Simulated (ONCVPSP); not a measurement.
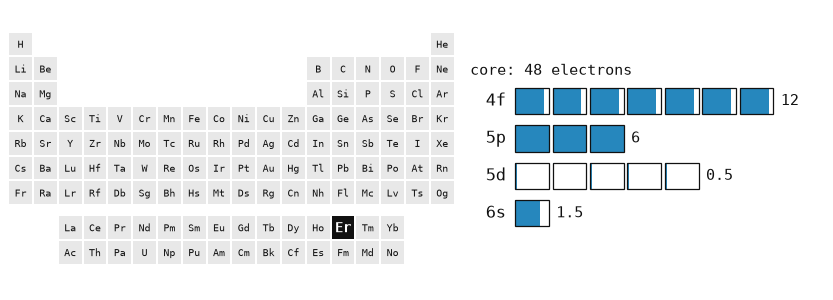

Left, the place of erbium in the periodic table; right, the valence shells of the reference configuration: a box for each of the 2l + 1 orbitals, shaded by the share of the shell that is filled, with the electron count at the right.

## Run report: Er, pseudopotential generation (part 1 of 2)

Erbium (Er, Z = 68), core [Kr] 4d10 5s2, reference valence 4f12 5p6 5d0.5 6s1.5, valence charge 20. Computed at this level: ONCV potential, PBE, fully relativistic, made with ONCVPSP 4.0.1.

## Input
```
# ATOM AND REFERENCE CONFIGURATION
# atsym  z   nc   nv     iexc    psfile
  Er 68.00   10    4        4      upf
#
#   n    l    f
    1    0    2.00
    2    0    2.00
    2    1    6.00
    3    0    2.00
    3    1    6.00
    3    2   10.00
    4    0    2.00
    4    1    6.00
    4    2   10.00
    5    0    2.00
    4    3   12.00
    5    1    6.00
    5    2    0.50
    6    0    1.50
#
# PSEUDOPOTENTIAL AND OPTIMIZATION
# lmax
    3
#
#   l,   rc,      ep,       ncon, nbas, qcut
    0    3.35    0.00    3    7    2.30
    1    2.25    0.00    4    8    7.80
    2    2.85    0.00    5    9    3.20
    3    0.80    0.00    4    8   17.40
#
# LOCAL POTENTIAL
# lloc, lpopt,  rc(5),   dvloc0
    4    2    0.75    2.00
#
# VANDERBILT-KLEINMAN-BYLANDER PROJECTORs
# l, nproj, debl
    0    2    3.10
    1    1    1.60
    2    1    3.30
    3    2    3.60
#
# MODEL CORE CHARGE
# icmod, fcfact, rcfact
    0    0.00    0.00
#
# LOG DERIVATIVE ANALYSIS
# epsh1, epsh2, depsh
   -2.00    5.00    0.02
#
# OUTPUT GRID
# rlmax, drl
    6.00    0.01
#
# TEST CONFIGURATIONS
# ncnf
    4
# nvcnf
#   n    l    f
    4
    4    3   12.00
    5    1    6.00
    5    2    0.00
    6    0    2.00
#
    4
    4    3   12.00
    5    1    6.00
    5    2    0.00
    6    0    1.00
#
    4
    4    3   12.00
    5    1    6.00
    5    2    0.00
    6    0    0.00
#
    4
    4    3   12.00
    5    1    6.00
    5    2    1.00
    6    0    0.00
#
```

Run as:
```bash
oncvpspr.x < Er.dat > Er.out
```

## Output (extracts)
```
ONCVPSP  (Optimized Norm-Conservinng Vanderbilt PSeudopotential)
relativistic version 4.0.1

#   n    l    f        energy (Ha)
    1    0    2.00    -2.1060562D+03
    2    0    2.00    -3.5359238D+02
    2    1    6.00    -3.0305890D+02    -3.3675574D+02
    3    0    2.00    -7.9216307D+01
    3    1    6.00    -6.4758350D+01    -7.1835906D+01
    3    2   10.00    -5.0603871D+01    -5.2150460D+01
    4    0    2.00    -1.5617439D+01
    4    1    6.00    -1.1076508D+01    -1.2669011D+01
    4    2   10.00    -5.9385548D+00    -6.2279384D+00
    5    0    2.00    -1.8898635D+00
    4    3   12.00    -8.6788370D-02    -1.2655429D-01
    5    1    6.00    -9.0211206D-01    -1.0979257D+00
    5    2    0.50    -2.7790353D-02    -3.4019734D-02
    6    0    1.50    -1.3850011D-01

Reference configufation results
  iterations    34
  all-electron total energy (Ha)   -1.30996648D+04

Begin loop to  construct optimized pseudo wave functions
and semi-local pseudopoentials for all angular momenta

   Wellstate for l =  0  n = 10 kap= -1
     eigenvalue =   2.9615
     asymptotic potential =   3.4615
     half-point radius =  6.2309

Calculating optimized projector #   1

 for l=   0

    Fraction of norm inside rc  0.354850
    Optimizing pswf for qcut=   2.30 a_B^-1,  ecut=   2.65 Ha
    Residual kinetic energy error=  5.72D-05 Ha

    Energy error per electron        Cutoff
         Ha          eV             Ha
         0.01000     0.27211        1.02
         0.00100     0.02721        1.81
         0.00010     0.00272        2.68
         0.00001     0.00027        9.70

Calculating optimized projector #   2

 for l=   0

    Fraction of norm inside rc  0.159233
    Optimizing pswf for qcut=   2.30 a_B^-1,  ecut=   2.65 Ha
    Residual kinetic energy error=  2.52D-01 Ha

    Energy error per electron        Cutoff
         Ha          eV             Ha
         0.01000     0.27211       15.19
         0.00100     0.02721       23.43
         0.00010     0.00272       49.21

Calculating optimized projector #   1

 for l=   1

    Fraction of norm inside rc  0.895225
    Optimizing pswf for qcut=   7.80 a_B^-1,  ecut=  30.40 Ha
    Residual kinetic energy error=  6.82D-09 Ha

    Energy error per electron        Cutoff
         Ha          eV             Ha
         0.01000     0.27211        5.70
         0.00100     0.02721       12.48
         0.00010     0.00272       17.47
         0.00001     0.00027       21.08

Calculating optimized projector #   1

 for l=   1

    Fraction of norm inside rc  0.932377
    Optimizing pswf for qcut=   7.80 a_B^-1,  ecut=  30.40 Ha
    Residual kinetic energy error=  5.83D-09 Ha

    Energy error per electron        Cutoff
         Ha          eV             Ha
         0.01000     0.27211        6.82
         0.00100     0.02721        8.91
         0.00010     0.00272       14.96
         0.00001     0.00027       19.72

Calculating optimized projector #   1

 for l=   2

    Fraction of norm inside rc  0.377007
    Optimizing pswf for qcut=   3.20 a_B^-1,  ecut=   5.12 Ha
    Residual kinetic energy error=  5.11D-03 Ha

    Energy error per electron        Cutoff
         Ha          eV             Ha
         0.01000     0.27211        4.52
         0.00100     0.02721       11.72
         0.00010     0.00272       32.69
         0.00001     0.00027       37.19

Calculating optimized projector #   1

 for l=   2

    Fraction of norm inside rc  0.424700
    Optimizing pswf for qcut=   3.20 a_B^-1,  ecut=   5.12 Ha
    Residual kinetic energy error=  6.81D-03 Ha

    Energy error per electron        Cutoff
         Ha          eV             Ha
         0.01000     0.27211        4.80
         0.00100     0.02721       16.68
         0.00010     0.00272       33.38
         0.00001     0.00027       37.65

   Wellstate for l =  3  n =  6 kap= -4
     eigenvalue =   3.5132
     asymptotic potential =   4.0132
     half-point radius =  2.7388

Calculating optimized projector #   1

 for l=   3

    Fraction of norm inside rc  0.592168
    Optimizing pswf for qcut=  17.40 a_B^-1,  ecut= 151.41 Ha
    Residual kinetic energy error=  2.60D-03 Ha

    Energy error per electron        Cutoff
         Ha          eV             Ha
         0.01000     0.27211      137.31
         0.00100     0.02721      265.65
         0.00010     0.00272      693.35

Calculating optimized projector #   2

 for l=   3

    Fraction of norm inside rc  0.044356
    Optimizing pswf for qcut=  17.40 a_B^-1,  ecut= 151.41 Ha
    Residual kinetic energy error=  8.60D-04 Ha

    Energy error per electron        Cutoff
         Ha          eV             Ha
         0.01000     0.27211      126.93
         0.00100     0.02721      150.16
         0.00010     0.00272      229.28
         0.00001     0.00027      441.80

   Wellstate for l =  3  n =  6 kap=  3
     eigenvalue =   3.4734

Calculating optimized projector #   1

 for l=   3

    Fraction of norm inside rc  0.607141
    Optimizing pswf for qcut=  17.40 a_B^-1,  ecut= 151.41 Ha
    Residual kinetic energy error=  2.62D-03 Ha

    Energy error per electron        Cutoff
         Ha          eV             Ha
         0.01000     0.27211      137.83
         0.00100     0.02721      259.05
         0.00010     0.00272      463.15

Calculating optimized projector #   2

 for l=   3

    Fraction of norm inside rc  0.043726
    Optimizing pswf for qcut=  17.40 a_B^-1,  ecut= 151.41 Ha
    Residual kinetic energy error=  8.98D-04 Ha

    Energy error per electron        Cutoff
         Ha          eV             Ha
         0.01000     0.27211      127.36
         0.00100     0.02721      150.55
         0.00010     0.00272      233.01
         0.00001     0.00027      445.89

Construct Vanderbilt / Kleinmman-Bylander projectors

B matrix Hermiticity error, ll=  0  kap= -1
   1   2   -6.3359D-05

  Orthonormal projector coefficients  1.4791E+01  1.4592E+00

B matrix Hermiticity error, ll=  3  kap= -4
   1   2   -8.4922D-04

  Orthonormal projector coefficients -4.1694E+01 -1.3421E+01

B matrix Hermiticity error, ll=  3  kap=  3
   1   2   -8.6863D-04

  Orthonormal projector coefficients -4.1941E+01 -1.3549E+01

 Orthonormal scalar projector coefficients, l =  1
  8.5228E+00  8.7077E-03

 Orthonormal spin-orbit projector coefficients, l =  1
 -4.4200E-01  3.3581E-01

 Orthonormal scalar projector coefficients, l =  2
  8.2674E+00  1.7910E-03

 Orthonormal spin-orbit projector coefficients, l =  2
 -3.8267E-01  2.5795E-02

 Orthonormal scalar projector coefficients, l =  3
 -4.1800E+01 -1.3476E+01 -8.4865E-05 -3.9519E-06

 Orthonormal spin-orbit projector coefficients, l =  3
  8.1269E-02  3.6328E-02 -1.0214E-02 -6.9609E-04

Pseudoatom total energy -156.955061

Diagnostic tests using Vanderbilt-Kleinman-Bylander pseudopotentials
  relativistic with J = L +/- 1/2 projectors

   l  kap   rcore       rmatch      e in        delta e    norm test   slope test

   0  -1   3.3686903   3.4709710  -0.1385001   0.0000070   1.0000437   1.0012259
   0  -1   3.3686903   3.4709710   2.9614999   0.0004065   1.0005376   1.0005376

   1  -2   2.2562976   2.3248036  -0.9021121  -0.0000010   0.9999971   1.0000017
   1   1   2.2562976   2.3248036  -1.0979257   0.0000000   1.0000001   0.9999975

   2  -3   2.8662601   2.9532860  -0.0277904   0.0000000   0.9999985   1.0000011
   2   2   2.8662601   2.9532860  -0.0340197   0.0000009   1.0000030   0.9999865

   3  -4   0.8015778   0.8259155  -0.0867884  -0.0000029   1.0003495   1.0004104
   3   3   0.8015778   0.8259155  -0.1265543   0.0003921   1.0004409   1.0000301
   3  -4   0.8015778   0.8259155   3.5132116  -0.0000471   1.0009023   1.0009023
   3   3   0.8015778   0.8259155   3.5081604  -0.0000442   1.0009077   1.0009077

Diagnostic tests using Vanderbilt-Kleinman-Bylander pseudopotentials
  relativistic with scalar and spin-orbit non-local projectors

   l  kap   rcore       rmatch      e in        delta e    norm test   slope test

   0  -1   3.3686903   3.4709710  -0.1385001   0.0000070   1.0000437   1.0012259
   0  -1   3.3686903   3.4709710   2.9614999   0.0004065   1.0005376   1.0005376

   1  -2   2.2562976   2.3248036  -0.9021121  -0.0000010   0.9999971   1.0000017
   1   1   2.2562976   2.3248036  -1.0979257   0.0000000   1.0000001   0.9999975

   2  -3   2.8662601   2.9532860  -0.0277904  -0.0001476   0.9993304   0.9914859
   2   2   2.8662601   2.9532860  -0.0340197  -0.0001756   0.9995101   0.9932069

   3  -4   0.8015778   0.8259155  -0.0867884  -0.0000020   1.0003497   1.0004114
   3   3   0.8015778   0.8259155  -0.1265543   0.0003930   1.0004410   1.0000310
   3  -4   0.8015778   0.8259155   3.5132116  -0.0000464   1.0009024   1.0009024
   3   3   0.8015778   0.8259155   3.5081604  -0.0000435   1.0009078   1.0009078

Ghost test for J = L + 1/2

 Testing for bound ghosts
   n   l    E NL Schr. Eq   E Basis Diag.   E Cutoff

       0                       -5.201954     16.44  WARNING - GHOST(-)
   1   0       -0.138493       -0.137313     16.44

   2   1       -0.902113       -0.902052     44.03

   3   2       -0.027790       -0.020399     41.84

   4   3       -0.086791       -0.051447    604.28

 Testing for highly-localized positive-energy ghosts
       l    <radius>/rc     E Basis Diag.   E Cutoff

       0        0.772409        2.216652     16.44  WARNING - GHOST(+)

       1        0.674461        0.268352     44.03  WARNING - GHOST(+)

       2        0.382790        5.224331     41.84  WARNING - GHOST(+)

Ghost test for J = L - 1/2

 Testing for bound ghosts
   n   l    E NL Schr. Eq   E Basis Diag.   E Cutoff

       0                       -5.201954     16.44  WARNING - GHOST(-)
   1   0       -0.138493       -0.137313     16.44

   2   1       -1.097926       -1.097834     44.03

   3   2       -0.034019       -0.028105     41.84

   4   3       -0.126162       -0.094237    604.28

 Testing for highly-localized positive-energy ghosts
       l    <radius>/rc     E Basis Diag.   E Cutoff

       0        0.772409        2.216652     16.44  WARNING - GHOST(+)

       1        0.966682        0.895483     44.03  WARNING - GHOST(+)

       2        0.263888        5.643342     41.84  WARNING - GHOST(+)

Test configuration 0

   n   l kap    f        eae           eps        diff
   1   0  -1  2.0000-2106.05620387
   2   0  -1  2.0000 -353.59238413
   2   1  -2  4.0000 -303.05890462
   2   1   1  2.0000 -336.75574297
   3   0  -1  2.0000  -79.21630661
   3   1  -2  4.0000  -64.75834954
   3   1   1  2.0000  -71.83590624
   3   2  -3  6.0000  -50.60387083
   3   2   2  4.0000  -52.15046034
   4   0  -1  2.0000  -15.61743946
   4   1  -2  4.0000  -11.07650766
   4   1   1  2.0000  -12.66901139
   4   2  -3  6.0000   -5.93855485
   4   2   2  4.0000   -6.22793839
   5   0  -1  2.0000   -1.88986352
   4   3  -4  6.8571   -0.08678837   -0.08679123   -2.86E-06
   4   3   3  5.1429   -0.12655429   -0.12616217    3.92E-04
   5   1  -2  4.0000   -0.90211206   -0.90211310   -1.04E-06
   5   1   1  2.0000   -1.09792568   -1.09792566    1.75E-08
   5   2  -3  0.3000   -0.02779035   -0.02779034    1.35E-08
   5   2   2  0.2000   -0.03401973   -0.03401885    8.79E-07
   6   0  -1  1.5000   -0.13850011   -0.13849313    6.98E-06

    Total energies and differences
      AE_ref= -1.30996648E+04  AE_tst= -1.30996648E+04  dif=  0.00E+00
      PS_ref= -1.56955061E+02  PS_tst= -1.56955061E+02  dif= -1.36E-12
      PSP excitation error=  1.36E-12

Test configuration 1

   n   l kap    f        eae           eps        diff
   1   0  -1  2.0000-2106.06539218
   2   0  -1  2.0000 -353.60263672
   2   1  -2  4.0000 -303.06915184
   2   1   1  2.0000 -336.76594285
   3   0  -1  2.0000  -79.22616810
   3   1  -2  4.0000  -64.76821254
   3   1   1  2.0000  -71.84578133
   3   2  -3  6.0000  -50.61383725
   3   2   2  4.0000  -52.16043691
   4   0  -1  2.0000  -15.62759715
   4   1  -2  4.0000  -11.08682259
   4   1   1  2.0000  -12.67921768
   4   2  -3  6.0000   -5.94910177
   4   2   2  4.0000   -6.23843834
   5   0  -1  2.0000   -1.90231244
   4   3  -4  6.8571   -0.09772034   -0.09818201   -4.62E-04
   4   3   3  5.1429   -0.13749969   -0.13756954   -6.98E-05
   5   1  -2  4.0000   -0.91320808   -0.91329443   -8.64E-05
   5   1   1  2.0000   -1.10961197   -1.10973767   -1.26E-04
   5   2  -3  0.0000   -0.03118718   -0.03118718    0.00E+00
   5   2   2  0.0000   -0.03799495   -0.03799495    0.00E+00
   6   0  -1  2.0000   -0.14085970   -0.14077036    8.93E-05

    Total energies and differences
      AE_ref= -1.30996648E+04  AE_tst= -1.30997184E+04  dif= -5.35E-02
      PS_ref= -1.56955061E+02  PS_tst= -1.57008891E+02  dif= -5.38E-02
      PSP excitation error=  3.03E-04

Test configuration 2

   n   l kap    f        eae           eps        diff
   1   0  -1  2.0000-2106.30789557
   2   0  -1  2.0000 -353.84403705
   2   1  -2  4.0000 -303.31066348
   2   1   1  2.0000 -337.00756826
   3   0  -1  2.0000  -79.46618231
   3   1  -2  4.0000  -65.00823498
   3   1   1  2.0000  -72.08587192
   3   2  -3  6.0000  -50.85399208
   3   2   2  4.0000  -52.40062131
   4   0  -1  2.0000  -15.86812155
   4   1  -2  4.0000  -11.32761604
   4   1   1  2.0000  -12.91981837
   4   2  -3  6.0000   -6.19015216
   4   2   2  4.0000   -6.47942218
   5   0  -1  2.0000   -2.14657292
   4   3  -4  6.8571   -0.33926065   -0.33677987    2.48E-03
   4   3   3  5.1429   -0.37909050   -0.37618690    2.90E-03
   5   1  -2  4.0000   -1.15679186   -1.15519401    1.60E-03
   5   1   1  2.0000   -1.35362726   -1.35182643    1.80E-03
   5   2  -3  0.0000   -0.24106721   -0.24106721    0.00E+00
   5   2   2  0.0000   -0.25123877   -0.25123877    0.00E+00
   6   0  -1  1.0000   -0.33285573   -0.33254448    3.11E-04
```

(Continued in part 2.) Outcome of the run: generated, with a ghost state.

Cost: the ONCVPSP run behind this took 11 s (wall time) on one thread (processor not recorded).
